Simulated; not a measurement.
## Single-point calculation, with input and output: CsRuSi3 (part 1 of 2)

The run: single-point calculation of CsRuSi3 (Pm-3m, 5 atoms in the cell). Method and program: DFT, r2SCAN, plane waves, PAW, spin-polarised.

The structure is a generated one, with these elements put on the sites of a known structure type; it need not be a known phase. Figures and captions count atoms from 1; the log counts them from 0 in places.

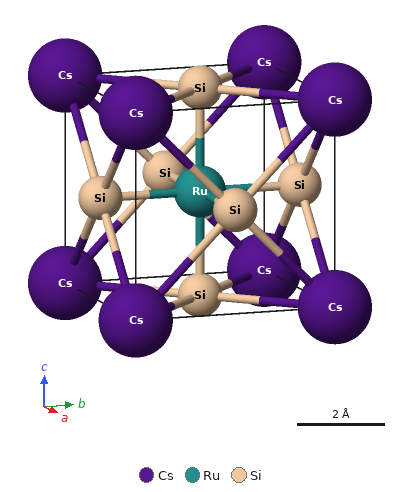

**Figure 1.** The input geometry (ball-and-stick view of the cell of the calculation, seen slightly off an axis).

The input:
```yaml
crystal:
  lattice:
    - [4.861305, 0.0, 0.0]
    - [0.0, 4.861305, 0.0]
    - [0.0, 0.0, 4.861305]
  atoms:
    - { symbol: Cs, position: [0.0, 0.0, 0.0], spin: 0.2 }
    - { symbol: Ru, position: [0.5, 0.5, 0.5], spin: 0.2 }
    - { symbol: Si, position: [0.0, 0.5, 0.5], spin: 0.2 }
    - { symbol: Si, position: [0.5, 0.0, 0.5], spin: 0.2 }
    - { symbol: Si, position: [0.5, 0.5, 0.0], spin: 0.2 }
  symmetry: { tolerance: 0.0003 }
kpoints:
  mp_grid: { grid: [4, 4, 4], shift: [0, 0, 0] }
magnetization:
  spin_polarized: true
scf:
  occupations: { method: gaussian, width: 0.2016 }
hamiltonian:
  pseudopotentials: { kind: paw }
  xc: r2scan
basis:
  ecutwfc: 500
output:
  forces: true
  stress: true
  eigenvalues: true
  write_density: true
  write_potential: true
  elf: true
  volumetric_format: npy
```

Hardware: 1 thread of Intel Xeon (Granite Rapids), 192 GiB of memory available, shared host.

Run as:
```bash
dft run input.yaml --threads 1 --pin off --max-ram 2560MiB --backend cpu --events-out ev --progress --plain --runs-dir out
```

The program's output:
```
Engine: dft, x86_64-unknown-linux-gnu
Pseudopotentials: kind: paw
Pseudopotential: Cs, paw, valence charge 9, recommended cutoff 500 eV (meta_gga), Cs.paw
Pseudopotential: Ru, paw, valence charge 16, recommended cutoff 500 eV (meta_gga), Ru.paw
Pseudopotential: Si, paw, valence charge 4, recommended cutoff 500 eV (meta_gga), Si.paw
Functional definition: r2SCAN
  parameter k0 = 0.174
  parameter k1 = 0.065
  parameter a1 = 4.9479
  exchange = r2scan_x(k0 = k0, k1 = k1, a1 = a1)
  correlation = r2scan_c
Crystal: 5 atoms, lattice volume = 114.884 Å³
Basis set: ecut = 500 eV, 2945 PW (Γ), exchange–correlation on 144×144×144 points (64 copies of the dense FFT grid, shifted against one another)
Bands: 24, of which v1, the nominal top of the filled ones, is band 19 counted from 1 (18 counted from 0)
Symmetry: 48 space group operations
Space group: Pm-3m (ITA 221), of the structure as read, at distance tolerance 1.5e-3 Å
Magnetic group: BNS 221.92 (UNI 1594), of the structure as read, at distance tolerance 1.5e-3 Å
k-points: 10 of 64
Non-local potential: Cs, projectors of the file, l = 0: 3, l = 1: 2, l = 2: 2, l = 3: 2
Non-local potential: Ru, projectors of the file, l = 0: 3, l = 1: 2, l = 2: 2, l = 3: 1
Non-local potential: Si, projectors of the file, l = 0: 2, l = 1: 2, l = 2: 2
PAW form: soft (Blöchl's): semilocal exchange-correlation on the pseudo side does not see the compensation charge
PAW frozen core: Cs, regenerated for the run's functional (the file was generated under x = pbe(κ = 0.804, μ = 0.2195149727645171), c = pbe(β = 0.06672455060314922))
PAW frozen core: Ru, regenerated for the run's functional (the file was generated under x = pbe(κ = 0.804, μ = 0.2195149727645171), c = pbe(β = 0.06672455060314922))
PAW frozen core: Si, regenerated for the run's functional (the file was generated under x = pbe(κ = 0.804, μ = 0.2195149727645171), c = pbe(β = 0.06672455060314922))
PAW one-centre angular grid: Cs, 302 points (default); XC on 160 Gauss nodes
PAW one-centre angular grid: Ru, 590 points (default); XC on 160 Gauss nodes
PAW one-centre angular grid: Si, 302 points (default); XC on 160 Gauss nodes
Initial density: superposition of atomic densities (chi_scale 0.1, normalization cell, long waves kept (reshape's long-wave potential 0.00 eV rms))
Starting moments: Σ|m| = 1 μB on 5 of 5 sites
Initial wavefunctions: pseudopotential atomic-orbital guess
Functional: x = r2scan, c = r2scan; τ floored in thin density (d = 2e-4 eV/Å³)
SCF iter   1: F=—  HF=-13493.168492 eV  |F-HF|=—  |Δ(HF+E_count)|=         —  Δρ=5.37e-2 (↑5.37e-2 ↓5.29e-2)  dr2=2.13e1  dr2_τ=1.97e-1  dr2_m=4.31e-3  M=0.705 μB ∫|m|=0.705 μB  β_m=1.00  ethr=3.10e-3  ⟨swp⟩=6.2  Hψ=2215  notcnv=0
Mixer restart at iter 1: flushing history
preconditioner: auto → Kerker (q_TF=auto, 2.259 Å⁻¹)  [metal: Δε(μ)=0.072 eV  Ē_g=7.575 eV  σ=0.202 eV  W_gap=0.20  n_scr=26 (ndim 8)  ℏωp=18.0 eV  f_vac=0.000  D(μ)=5.51/eV (n_scr^D=56)]
spin=Collinear: Kerker preconditioning applied to the charge; magnetization (m = ρ↑ − ρ↓) channel mixes plain (no charge-response kernel on spin).
SCF iter   2: F=—  HF=-13491.469469 eV  |F-HF|=—  |Δ(HF+E_count)|=    1.70e0  Δρ=2.60e-2 (↑2.36e-2 ↓2.60e-2)  dr2=4.84e0  dr2_τ=3.89e-2  dr2_m=1.79e-3  M=0.732 μB ∫|m|=0.733 μB  β_m=0.52  ethr=3.10e-3  ⟨swp⟩=3.0  Hψ=1206  notcnv=0  defer=1  κ⁻¹=1.0e0(r=1)
SCF iter   3: F=—  HF=-13491.023141 eV  |F-HF|=—  |Δ(HF+E_count)|=   4.46e-1  Δρ=8.76e-3 (↑8.76e-3 ↓7.99e-3)  dr2=3.02e-1  dr2_τ=3.91e-3  dr2_m=5.02e-3  M=0.840 μB ∫|m|=0.864 μB  β_m=1.00  ethr=3.10e-3  ⟨swp⟩=3.3  Hψ=1124  notcnv=0  defer=1  κ⁻¹=2.4e-2(r=2)
SCF iter   4: F=—  HF=-13491.207238 eV  |F-HF|=—  |Δ(HF+E_count)|=   1.84e-1  Δρ=6.09e-3 (↑6.01e-3 ↓6.09e-3)  dr2=1.89e-1  dr2_τ=1.49e-3  dr2_m=1.47e-3  M=0.989 μB ∫|m|=1.011 μB  β_m=1.00  ethr=8.17e-4  ⟨swp⟩=1.1  Hψ=610  notcnv=0  κ⁻¹=1.6e-3(r=3)
SCF iter   5: F=—  HF=-13491.517119 eV  |F-HF|=—  |Δ(HF+E_count)|=         —  Δρ=5.60e-3 (↑3.97e-3 ↓5.60e-3)  dr2=2.91e-2  dr2_τ=2.18e-3  dr2_m=1.85e-2  M=1.709 μB ∫|m|=1.744 μB  β_m=1.00  ethr=5.12e-4  ⟨swp⟩=2.0  Hψ=926  notcnv=0
Mixer restart at iter 5: flushing history
SCF iter   6: F=—  HF=-13491.525956 eV  |F-HF|=—  |Δ(HF+E_count)|=   8.84e-3  Δρ=3.18e-3 (↑2.21e-3 ↓3.18e-3)  dr2=1.84e-2  dr2_τ=4.85e-4  dr2_m=4.15e-3  M=1.846 μB ∫|m|=1.912 μB  β_m=1.00  ethr=7.87e-5  ⟨swp⟩=2.0  Hψ=868  notcnv=0  κ⁻¹=1.0e0(r=1)
SCF iter   7: F=—  HF=-13491.511782 eV  |F-HF|=—  |Δ(HF+E_count)|=   1.42e-2  Δρ=1.35e-3 (↑1.35e-3 ↓1.30e-3)  dr2=5.42e-3  dr2_τ=1.15e-4  dr2_m=9.30e-4  M=1.924 μB ∫|m|=2.057 μB  β_m=1.00  ethr=4.97e-5  ⟨swp⟩=2.0  Hψ=805  notcnv=0  κ⁻¹=1.5e-2(r=2)
SCF iter   8: F=—  HF=-13491.510390 eV  |F-HF|=—  |Δ(HF+E_count)|=   1.39e-3  Δρ=1.21e-3 (↑9.41e-4 ↓1.21e-3)  dr2=1.23e-3  dr2_τ=1.04e-4  dr2_m=1.05e-3  M=1.870 μB ∫|m|=1.998 μB  β_m=1.00  ethr=1.47e-5  ⟨swp⟩=2.0  Hψ=864  notcnv=0  κ⁻¹=6.8e-3(r=3)
SCF iter   9: F=—  HF=-13491.512366 eV  |F-HF|=—  |Δ(HF+E_count)|=   1.98e-3  Δρ=5.34e-4 (↑5.34e-4 ↓4.53e-4)  dr2=1.99e-4  dr2_τ=2.41e-5  dr2_m=2.09e-4  M=1.902 μB ∫|m|=2.046 μB  β_m=1.00  ethr=3.33e-6  ⟨swp⟩=2.1  Hψ=836  notcnv=0  κ⁻¹=4.4e-3(r=4)
SCF iter  10: F=—  HF=-13491.512142 eV  |F-HF|=—  |Δ(HF+E_count)|=   2.24e-4  Δρ=1.68e-4 (↑1.62e-4 ↓1.68e-4)  dr2=1.21e-4  dr2_τ=1.28e-6  dr2_m=4.22e-6  M=1.896 μB ∫|m|=2.028 μB  β_m=1.00  ethr=5.38e-7  ⟨swp⟩=2.0  Hψ=872  notcnv=0  κ⁻¹=4.7e-4(r=5)
SCF iter  11: F=—  HF=-13491.511946 eV  |F-HF|=—  |Δ(HF+E_count)|=   1.96e-4  Δρ=1.07e-4 (↑1.07e-4 ↓9.72e-5)  dr2=3.33e-5  dr2_τ=3.32e-7  dr2_m=6.44e-6  M=1.902 μB ∫|m|=2.035 μB  β_m=1.00  ethr=3.26e-7  ⟨swp⟩=2.0  Hψ=858  notcnv=0  κ⁻¹=6.1e-5(r=6)
SCF iter  12: F=—  HF=-13491.512074 eV  |F-HF|=—  |Δ(HF+E_count)|=   1.28e-4  Δρ=5.02e-5 (↑5.02e-5 ↓4.56e-5)  dr2=6.85e-6  dr2_τ=1.46e-7  dr2_m=4.02e-7  M=1.900 μB ∫|m|=2.031 μB  β_m=1.00  ethr=9.01e-8  ⟨swp⟩=2.0  Hψ=863  notcnv=0  κ⁻¹=3.0e-5(r=7)
SCF iter  13: F=—  HF=-13491.511974 eV  |F-HF|=—  |Δ(HF+E_count)|=   9.94e-5  Δρ=6.29e-5 (↑6.29e-5 ↓4.63e-5)  dr2=2.07e-6  dr2_τ=2.47e-7  dr2_m=2.61e-6  M=1.896 μB ∫|m|=2.027 μB  β_m=1.00  ethr=1.85e-8  ⟨swp⟩=2.0  Hψ=869  notcnv=0  κ⁻¹=1.1e-5(r=8)
SCF iter  14: F=—  HF=-13491.511965 eV  |F-HF|=—  |Δ(HF+E_count)|=   9.71e-6  Δρ=2.95e-5 (↑1.52e-5 ↓2.95e-5)  dr2=1.08e-6  dr2_τ=4.64e-8  dr2_m=3.88e-7  M=1.898 μB ∫|m|=2.029 μB  β_m=1.00  ethr=5.59e-9  ⟨swp⟩=2.4  Hψ=921  notcnv=0  κ⁻¹=1.4e-5(r=8)
SCF iter  15: F=—  HF=-13491.511967 eV  |F-HF|=—  |Δ(HF+E_count)|=   2.92e-6  Δρ=1.21e-5 (↑1.21e-5 ↓6.59e-6)  dr2=3.20e-7  dr2_τ=5.90e-9  dr2_m=4.53e-8  M=1.898 μB ∫|m|=2.029 μB  β_m=1.00  ethr=2.91e-9  ⟨swp⟩=2.0  Hψ=859  notcnv=0  κ⁻¹=8.6e-6(r=8)
SCF iter  16: F=—  HF=-13491.511966 eV  |F-HF|=—  |Δ(HF+E_count)|=   1.36e-6  Δρ=6.60e-6 (↑6.60e-6 ↓4.27e-6)  dr2=1.30e-7  dr2_τ=1.37e-9  dr2_m=1.23e-8  M=1.898 μB ∫|m|=2.030 μB  β_m=1.00  ethr=8.65e-10  ⟨swp⟩=2.0  Hψ=858  notcnv=0  κ⁻¹=8.9e-6(r=8)
SCF iter  17: F=—  HF=-13491.511966 eV  |F-HF|=—  |Δ(HF+E_count)|=   1.56e-7  Δρ=2.78e-6 (↑2.28e-6 ↓2.78e-6)  dr2=1.56e-8  dr2_τ=1.91e-10  dr2_m=3.55e-9  M=1.898 μB ∫|m|=2.030 μB  β_m=1.00  ethr=3.50e-10  ⟨swp⟩=2.0  Hψ=851  notcnv=0  κ⁻¹=4.4e-5(r=8)
SCF iter  18: F=—  HF=-13491.511966 eV  |F-HF|=—  |Δ(HF+E_count)|=   3.25e-7  Δρ=6.88e-6 (↑6.88e-6 ↓6.41e-6)  dr2=2.59e-9  dr2_τ=5.00e-9  dr2_m=4.57e-8  M=1.898 μB ∫|m|=2.029 μB  β_m=1.00  ethr=4.23e-11  ⟨swp⟩=5.4  Hψ=2969  notcnv=0  κ⁻¹=9.7e-6(r=8)
SCF iter  19: F=—  HF=-13491.511966 eV  |F-HF|=—  |Δ(HF+E_count)|=   1.25e-7  Δρ=4.36e-6 (↑4.36e-6 ↓4.32e-6)  dr2=1.06e-9  dr2_τ=2.12e-9  dr2_m=1.95e-8  M=1.898 μB ∫|m|=2.029 μB  β_m=1.00  ethr=7.00e-12  ⟨swp⟩=6.8  Hψ=2405  notcnv=0  κ⁻¹=5.1e-6(r=8)
SCF iter  20: F=—  HF=-13491.511966 eV  |F-HF|=—  |Δ(HF+E_count)|=   1.01e-7  Δρ=1.61e-6 (↑8.25e-7 ↓1.61e-6)  dr2=1.73e-9  dr2_τ=1.84e-10  dr2_m=1.46e-9  M=1.898 μB ∫|m|=2.029 μB  β_m=1.00  ethr=2.86e-12  ⟨swp⟩=7.0  Hψ=2562  notcnv=0  κ⁻¹=6.2e-6(r=8)
SCF iter  21: F=-13491.511966 eV  HF=-13491.511966 eV  |F-HF|=1.90e-9  |Δ(HF+E_count)|=   8.49e-9  Δρ=1.05e-6 (↑3.01e-7 ↓1.05e-6)  dr2=1.72e-9  dr2_τ=6.40e-11  dr2_m=4.09e-10  M=1.898 μB ∫|m|=2.029 μB  ethr=2.86e-12  ⟨swp⟩=6.0  Hψ=2266  notcnv=0
SCF 1 converged in 21 iterations: F = -13491.511966 eV  dr2 = 1.72e-9
  greatest PAW one-centre occupation: 0.998 electrons in one spin orbital (limit 2), on the Ru atom at site 1 (counted from 0), in its partial waves of l = 1
```

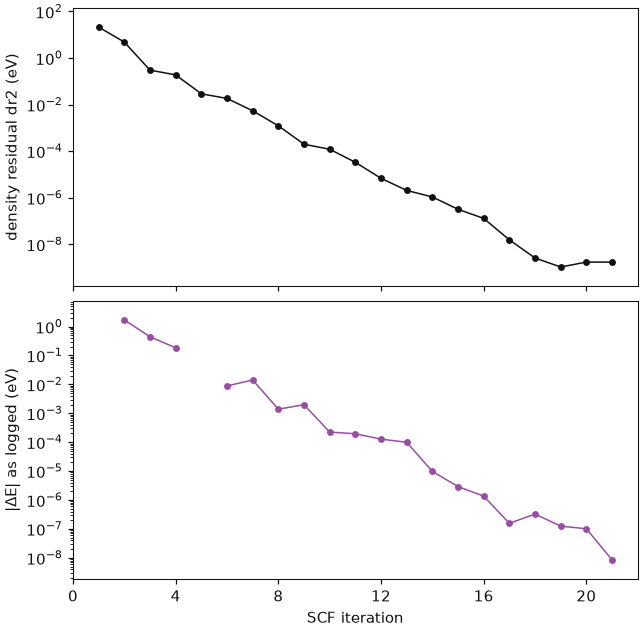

**Figure 2.** Convergence of the self-consistent field: density residual dr2 and size of the energy change against the SCF iteration. The residual falls almost steadily, with no more than small rises.

The run behind this (5 atoms in its input) took 11 s of wall time on one thread of Intel Xeon 6975P-C (Granite Rapids). The machine was shared, so the time is rough. The program was a development build.
